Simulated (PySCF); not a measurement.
# Run report: C₄HF₃N₂OS, NMR shielding calculation

- system: C₄HF₃N₂OS
- method: GIAO PBE0/pcSseg-1 NMR shielding, non-relativistic, gas phase (PySCF 2.14.0)

The geometry comes from this level: GFN2-xTB. Figures and captions count atoms from 1; the log counts them from 0 in places.

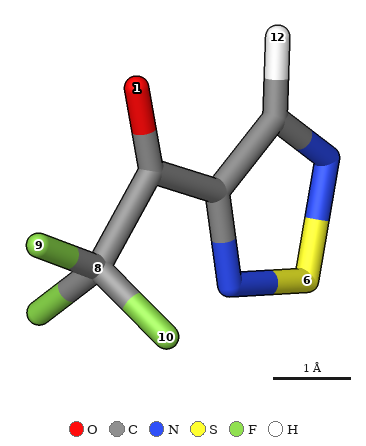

The input geometry (stick view, seen at a tilt; atoms are numbered from 1 in the order of the input). Bond lengths as drawn: C–C 1.42 to 1.56 Å, C–F 1.33 to 1.34 Å, C–H 1.07 Å, C–N 1.31 to 1.33 Å, C–O 1.20 Å and N–S 1.60 to 1.63 Å.

## Summary

- outcome: converged
- total energy: −1034.576426 hartree
- HOMO: −8.85 eV
- LUMO: −3.19 eV
- dipole moment: 2.53 D
- isotropic shielding, O: −300.3 ppm
- isotropic shielding, C: 6.0 to 60.5 ppm
- isotropic shielding, N: −155.1 to −138.0 ppm
- isotropic shielding, S: −24.7 ppm
- isotropic shielding, F: 249.4 to 270.4 ppm
- hardware: 1 CPU thread, shared host
- wall time: 36 s
- peak memory: 0.9 GiB

## The input
```
{"job": {"kind": "nmr", "xc": "PBE0", "basis": "pcSseg-1"}, "charge": 0, "multiplicity": 1}
O     -1.097813     1.752006     0.325381
C     -0.778558     0.607885     0.142889
C      0.582618     0.126713    -0.031553
C      1.755147     0.928990    -0.013172
N      2.843970     0.230000    -0.197152
S      2.445357    -1.335584    -0.383131
N      0.867414    -1.156480    -0.232511
C     -1.850070    -0.519675     0.074326
F     -3.080315    -0.036427     0.239839
F     -1.652688    -1.441997     1.025373
F     -1.824150    -1.148376    -1.108072
H      1.790286     1.992260     0.131755
```

The first line tells a small driver script what to run in PySCF; the rest is the geometry in Å.

Command:
```bash
OMP_NUM_THREADS=1 python <driver script> task.json out
```

## The program's output
```
coarse grid: 13056 points
cycle   1  E = -1034.2222076525  dE =  2.484e+00  |g| = 1.191e+00  |ddm| = 3.823e+00
cycle   2  E = -1033.4282448524  dE =  7.940e-01  |g| = 2.404e+00  |ddm| = 3.219e+00
cycle   3  E = -1034.4627624842  dE = -1.035e+00  |g| = 3.335e-01  |ddm| = 2.574e+00
cycle   4  E = -1034.4796232852  dE = -1.686e-02  |g| = 1.536e-01  |ddm| = 3.949e-01
cycle   5  E = -1034.4833284615  dE = -3.705e-03  |g| = 6.254e-02  |ddm| = 1.493e-01
cycle   6  E = -1034.4841215872  dE = -7.931e-04  |g| = 1.453e-02  |ddm| = 5.661e-02
cycle   7  E = -1034.4841649922  dE = -4.340e-05  |g| = 3.922e-03  |ddm| = 1.366e-02
cycle   8  E = -1034.4841682720  dE = -3.280e-06  |g| = 1.133e-03  |ddm| = 4.872e-03
final grid: 129960 points
cycle   9  E = -1034.5763953902  dE = -2.714e-05  |g| = 1.261e-02  |ddm| = 3.003e-02
cycle  10  E = -1034.5762992152  dE =  9.618e-05  |g| = 2.569e-02  |ddm| = 3.139e-02
cycle  11  E = -1034.5764248282  dE = -1.256e-04  |g| = 2.260e-03  |ddm| = 2.265e-02
cycle  12  E = -1034.5764258232  dE = -9.951e-07  |g| = 4.820e-04  |ddm| = 2.191e-03
cycle  13  E = -1034.5764258519  dE = -2.864e-08  |g| = 3.441e-04  |ddm| = 6.415e-04
cycle  14  E = -1034.5764258765  dE = -2.464e-08  |g| = 5.602e-05  |ddm| = 2.942e-04
cycle  15  E = -1034.5764258771  dE = -6.091e-10  |g| = 2.008e-05  |ddm| = 6.584e-05
```

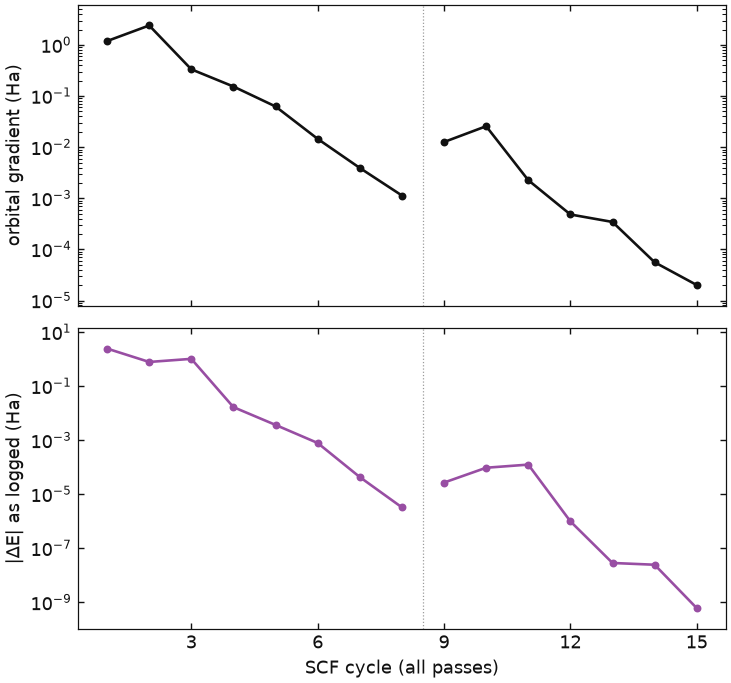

Convergence of the self-consistent field: orbital gradient and size of the energy change against the SCF cycle. The dotted line marks the change from a coarse to the final integration grid. The first 8 cycles use a coarse grid, the final grid takes over at cycle 9, and the field converges after 15 cycles in all.

```
converged SCF energy = -1034.5764258771

GIAO shielding tensors (ppm)
atom      isotropic    diamagn.    paramagn.     s11        s22        s33       span
  0 O     -300.309     398.309    -698.617   -859.359   -418.451    376.884   1236.243
  1 C        6.011     245.435    -239.424    -93.737     27.423     84.348    178.085
  2 C       28.662     257.464    -228.802    -30.367     14.925    101.429    131.796
  3 C       29.503     251.234    -221.731    -51.236      9.058    130.687    181.923
  4 N     -137.979     330.909    -468.888   -419.556   -198.296    203.915    623.471
  5 S      -24.686    1057.891   -1082.577   -168.298     42.832     51.408    219.706
  6 N     -155.060     326.699    -481.760   -486.645   -201.102    222.566    709.212
  7 C       60.463     243.874    -183.411     44.839     55.493     81.056     36.217
  8 F      270.422     467.619    -197.196    191.767    274.348    345.153    153.386
  9 F      249.441     473.401    -223.960    167.449    251.051    329.824    162.375
 10 F      249.433     473.383    -223.950    167.405    251.144    329.750    162.345
 11 H       22.238      29.931      -7.693     18.784     22.704     25.224      6.440
```

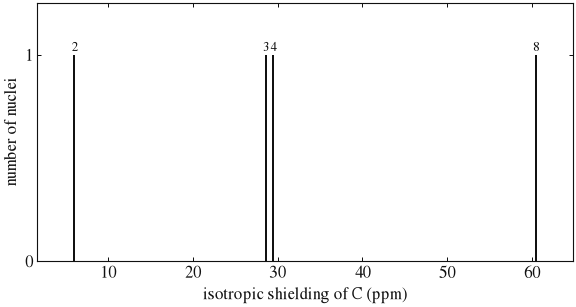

Isotropic shieldings of the carbon nuclei in this fixed geometry, labelled by atom number; shielding grows to the right, so chemical shift grows to the left. The least shielded is C2 (6.0 ppm), the most shielded C8 (60.5 ppm).

Hardware used: one thread of Arm Neoverse V1. The machine was shared with other jobs.
